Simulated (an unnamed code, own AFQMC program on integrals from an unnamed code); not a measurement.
# BCN (triplet): quantum Monte Carlo beside coupled cluster at angle B1–C2–N3 = 158.7°, cc-pVDZ, part 2 of 2

unnamed code, Gaussian basis, and an in-house AFQMC program on its integrals; all values are calculated; cc-pVDZ, frozen cores. Earlier steps stand in the parts before.

**10. Phaseless AFQMC, CISD trial on UHF**

It reads the integrals that the CCSD(T) run on this determinant wrote.

Run with:

```console
$ afqmc ham --method phaseless --trial cisd --walkers 60 --populations 1 --least-time 40 --time-step 0.005 --steps-per-block 50 --equilibration-blocks 28 --max-blocks 300 --target-error 0.00042 --factor-cut 1e-05 --start spin_pure --seed 1301 --release-times 0.24,0.51,0.99,1.62,2.4 --release-step 0.03 --release-every 4 --taylor-order 6
```

Standard output:

```text
orbitals 39  electrons 7 5  factors 300 of 404
reference energy -116.87105418 Eh
CCSD correlation -0.31398055 Eh in 15 cycles, weight of the determinant in the CISD state 0.8270
energy of the start -117.170695 Eh
 block  time / (1/Eh)  mean weight  energy / Eh
     1     0.250  1.0000  -117.175304
     2     0.500  0.9993  -117.188590
     3     0.750  1.0006  -117.193619
     4     1.000  1.0025  -117.199353
     5     1.250  0.9999  -117.201195
     6     1.500  1.0010  -117.195738
     7     1.750  0.9992  -117.199485
     8     2.000  1.0014  -117.197336
     9     2.250  0.9994  -117.196141
    10     2.500  1.0018  -117.197575
    17     4.250  1.0005  -117.201971
    25     6.250  0.9993  -117.216891
    33     8.250  1.0038  -117.207772
    41    10.250  1.0015  -117.188422
    49    12.250  0.9986  -117.199350
    57    14.250  1.0024  -117.192789
    65    16.250  1.0004  -117.191563
    73    18.250  1.0015  -117.187950
    81    20.250  1.0005  -117.195394
    89    22.250  0.9998  -117.198510
    97    24.250  0.9967  -117.189273
   105    26.250  1.0001  -117.197056
   113    28.250  1.0006  -117.196202
   121    30.250  0.9992  -117.185793
   129    32.250  0.9976  -117.192912
   137    34.250  0.9990  -117.202591
   145    36.250  0.9979  -117.205287
   153    38.250  0.9994  -117.217162
   161    40.250  1.0001  -117.223868
   169    42.250  0.9982  -117.185400
   177    44.250  0.9991  -117.193821
   185    46.250  0.9999  -117.197446
   193    48.250  1.0003  -117.204780
   201    50.250  0.9986  -117.204718
   209    52.250  0.9986  -117.192467
   217    54.250  0.9948  -117.193325
   225    56.250  0.9992  -117.204276
   233    58.250  1.0000  -117.190765
   241    60.250  0.9991  -117.196981
   249    62.250  1.0023  -117.193620
   257    64.250  1.0009  -117.214182
   265    66.250  0.9968  -117.187102
   273    68.250  1.0032  -117.191454
   281    70.250  1.0027  -117.206546
   289    72.250  0.9962  -117.195690
   297    74.250  0.9990  -117.191081
   305    76.250  1.0026  -117.205433
   313    78.250  1.0008  -117.195679
   321    80.250  0.9984  -117.193128
blocks merged  error / Eh  count
     1  0.000523  300
     2  0.000622  150
     4  0.000717  75
     8  0.000693  37
    16  0.000783  18
    32  0.000965  9
released: time / (1/Eh)  energy / Eh  error  mean overlap
  0.24  -117.200876  0.000795  0.9988
  0.51  -117.201270  0.000744  0.9998
  0.99  -117.201629  0.000828  1.0072
  1.62  -117.201904  0.001202  1.0004
  2.40  -117.201309  0.001414  0.9959
energy -117.200291 +/- 0.000783 Eh
```

Energy -3189.1824 ± 0.0213 eV. Caveats: constraint bias not in the error; error above the target. The error still grows with block length (0.0188 to 0.0263 eV), so the bar may be too small.

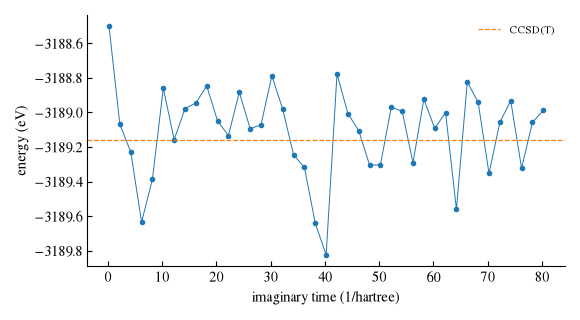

Block energies along the walk.

**11. Phaseless AFQMC, single-determinant trial on UHF**

It reads the integrals that the CCSD(T) run on this determinant wrote.

Run with:

```console
$ afqmc ham --method phaseless --trial hf --walkers 120 --populations 1 --least-time 40 --time-step 0.005 --steps-per-block 20 --equilibration-blocks 112 --max-blocks 600 --target-error 0.00126 --factor-cut 1e-05 --start spin_pure --seed 1948 --taylor-order 6
```

Standard output:

```text
orbitals 39  electrons 7 5  factors 300 of 404
reference energy -116.87105418 Eh
CCSD correlation -0.31398055 Eh in 15 cycles, weight of the determinant in the CISD state 0.8270
energy of the start -116.877662 Eh
 block  time / (1/Eh)  mean weight  energy / Eh
     1     0.100  1.0010  -116.959018
     2     0.200  1.0018  -117.018260
     3     0.300  1.0034  -117.064044
     4     0.400  0.9994  -117.093427
     5     0.500  1.0024  -117.124439
     6     0.600  0.9990  -117.129023
     7     0.700  1.0030  -117.133089
     8     0.800  1.0016  -117.145259
     9     0.900  0.9992  -117.121300
    10     1.000  0.9989  -117.139664
    18     1.800  0.9986  -117.189232
    35     3.500  1.0015  -117.191944
    52     5.200  0.9997  -117.181810
    69     6.900  0.9983  -117.180496
    86     8.600  1.0001  -117.208377
   103    10.300  0.9999  -117.191509
   120    12.000  0.9992  -117.159967
   137    13.700  1.0002  -117.224239
   154    15.400  1.0016  -117.207013
   171    17.100  0.9999  -117.236736
   188    18.800  1.0000  -117.170777
   205    20.500  1.0014  -117.205674
   222    22.200  1.0016  -117.282798
   239    23.900  0.9993  -117.185239
   256    25.600  0.9998  -117.213732
   273    27.300  1.0037  -117.256731
   290    29.000  1.0002  -117.232517
   307    30.700  0.9974  -117.165051
   324    32.400  1.0007  -117.168832
   341    34.100  0.9982  -117.181112
   358    35.800  1.0014  -117.191925
   375    37.500  1.0013  -117.182094
   392    39.200  0.9993  -117.190423
   409    40.900  1.0030  -117.220650
   426    42.600  0.9996  -117.181898
   443    44.300  1.0006  -117.229474
   460    46.000  1.0016  -117.197268
   477    47.700  1.0016  -117.200681
   494    49.400  0.9997  -117.253285
   511    51.100  0.9969  -117.194361
   528    52.800  1.0020  -117.200902
   545    54.500  1.0004  -117.159319
   562    56.200  1.0018  -117.168983
   579    57.900  0.9954  -117.192810
   596    59.600  0.9985  -117.184431
   613    61.300  1.0006  -117.190918
   630    63.000  1.0000  -117.223813
   647    64.700  1.0041  -117.170925
   664    66.400  0.9982  -117.231004
   681    68.100  1.0005  -117.156603
   698    69.800  0.9984  -117.168093
blocks merged  error / Eh  count
     1  0.001222  600
     2  0.001610  300
     4  0.002090  150
     8  0.002605  75
    16  0.002860  37
    32  0.003572  18
    64  0.003696  9
energy -117.197151 +/- 0.003572 Eh
```

Hardware: 1 thread of AMD EPYC 9R45 (Zen 5), shared host.

Energy -3189.0970 ± 0.0972 eV. Caveats: constraint bias not in the error; error above the target.

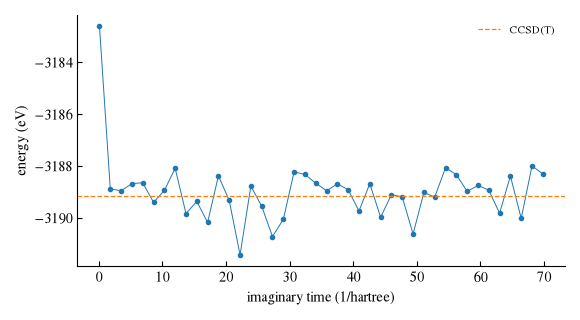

Block energies along the walk.

**12. Free-projection AFQMC, CISD trial on UHF**

It reads the integrals that the CCSD(T) run on this determinant wrote.

Run with:

```console
$ afqmc ham --method free --trial cisd --walkers 60 --time-step 0.03 --max-blocks 80 --target-error 0.00042 --factor-cut 1e-05 --seed 7558 --times 0,0.21,0.42,0.81,1.2,1.8,2.4,3 --taylor-order 8
```

Standard output:

```text
orbitals 39  electrons 7 5  factors 300 of 404
reference energy -116.87105418 Eh
CCSD correlation -0.31398055 Eh in 15 cycles, weight of the determinant in the CISD state 0.8270
repeat  energy at the last time / Eh  error
    10  -117.199716  0.003527
    20  -117.200288  0.002463
    30  -117.200231  0.001721
    40  -117.200725  0.001540
    50  -117.200446  0.001301
    60  -117.200652  0.001240
    70  -117.200848  0.001199
    80  -117.199502  0.001168
time / (1/Eh)  energy / Eh  error  mean overlap
  0.00  -117.184860  0.000414  1.2087
  0.21  -117.194540  0.000554  1.1895
  0.42  -117.197074  0.000549  1.2007
  0.81  -117.200584  0.000621  1.1833
  1.20  -117.200317  0.000601  1.1936
  1.80  -117.200192  0.000918  1.2113
  2.40  -117.202744  0.001074  1.1965
  3.00  -117.199502  0.001168  1.2375
energy -117.199502 +/- 0.001168 Eh
```

Energy -3189.1609 ± 0.0318 eV. Caveats: remainder of the start not in the error; start is not spin pure; error above the target.

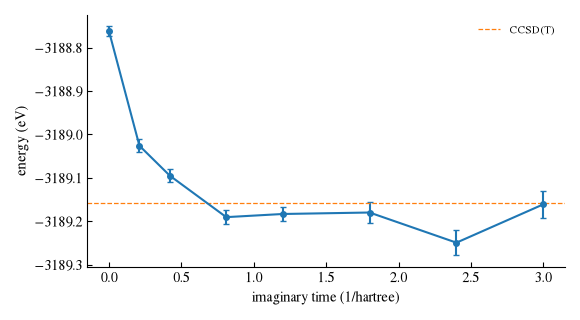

Energy against projection time, with error bars.

**13. AFQMC on the ladder**

On the UHF determinant, counted from CCSDT(Q) (a yardstick, not exact):

| level | energy (eV) | from CCSDT(Q) (meV) | statistical error (meV) |
| --- | --- | --- | --- |
| HF | -3180.2234 | +9016.3 |  |
| MP2 | -3188.0059 | +1233.8 |  |
| CCSD | -3188.7672 | +472.4 |  |
| CCSD(T) | -3189.1570 | +82.7 |  |
| CCSDT(Q) | -3189.2397 | 0.0 |  |
| Phaseless AFQMC, CISD trial, step 0.005, 60 walkers | -3189.1824 | +57.3 | 21.3 |
| Phaseless AFQMC, single-determinant trial, step 0.005, 120 walkers | -3189.0970 | +142.7 | 97.2 |
| Free-projection AFQMC, CISD trial, step 0.03, 60 walkers | -3189.1609 | +78.8 | 31.8 |

The functionals' totals stand on their own zeros and serve differences with other points: PBE -3193.877 eV; r2SCAN -3196.285 eV; PBE0 -3193.988 eV; B3LYP -3197.977 eV; wB97M-V -3196.815 eV; B2PLYP -3194.826 eV.

**14. Summary of results**

What follows sums up all 2 parts.

| quantity | value |
| --- | --- |
| CCSD(T) on UHF from CCSDT(Q) | +82.7 meV |
| Phaseless AFQMC, CISD trial on UHF from CCSDT(Q) | +57.3 ± 21.3 meV |
| Phaseless AFQMC, single-determinant trial on UHF from CCSDT(Q) | +142.7 ± 97.2 meV |
| Free-projection AFQMC, CISD trial on UHF from CCSDT(Q) | +78.8 ± 31.8 meV |

On UHF the phaseless walk with the CISD trial lies +57.3 meV from CCSDT(Q), within three error bars. Free projection has no constraint; at the last time it gives +78.8 ± 31.8 meV, and from a start that isn't spin pure other spins can mix in. Error bars are statistical and leave out the constraint, the time step and what remains of the start.
